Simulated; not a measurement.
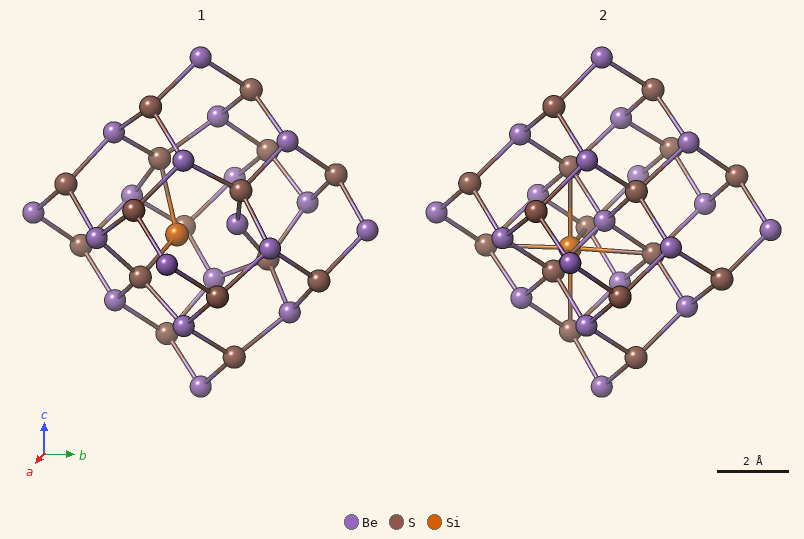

Two geometries of a defect cell of composition Be₃₂S₃₂Si, drawn at one scale. One is the start of a relaxation, the other its converged end. The picture is a ball-and-stick view of the atoms within 5.0 Å of the atom that moves most (axes of the cell of the calculation (origin shifted)), seen slightly off an axis.

These are results of DFT, PBEsol, PAW, plane waves, not measurements. (plane-wave cutoff 420 eV; k-point mesh 1 × 1 × 1; mesh shifted by (0.25, 0.25, 0.25); no spin polarisation; atoms relaxed in a fixed cell; force threshold 0.03 eV/Å; at most 80 steps)

Q: Which of the two is the end point?

A: Structure 1 is the relaxed one. The largest move is that of a Be atom, 1.00 Å along +b. By element the largest moves are Be 1.00 Å, Si 0.93 Å, S 0.51 Å. The cell doesn't change. Some distances before and after: Be–S 2.090 → 3.185 Å, Be–S 2.114 → 3.185 Å, S–Si 2.383 → 3.180 Å, S–Si 2.430 → 3.181 Å. Bonds break: Be–S (2.09 → 3.19 Å), Be–S (2.11 → 3.19 Å), S–Si (2.38 → 3.18 Å), S–Si (2.43 → 3.18 Å). Bond angles that change, for instance: S–Be–S 111.6° → 151.1°, S–Si–S 90.9° → 121.4°, Be–S–Be 109.3° → 92.3°. After 12 accepted moves (13 points after the start) the energy has fallen by 3.512 eV per cell of the calculation. The largest force component goes from 2 to 0.029 eV/Å. The line search rejected the trial step at point 10 of the run. Cost: 84 s on 8 threads of Arm Neoverse-V1, peak memory 1.4 GiB.
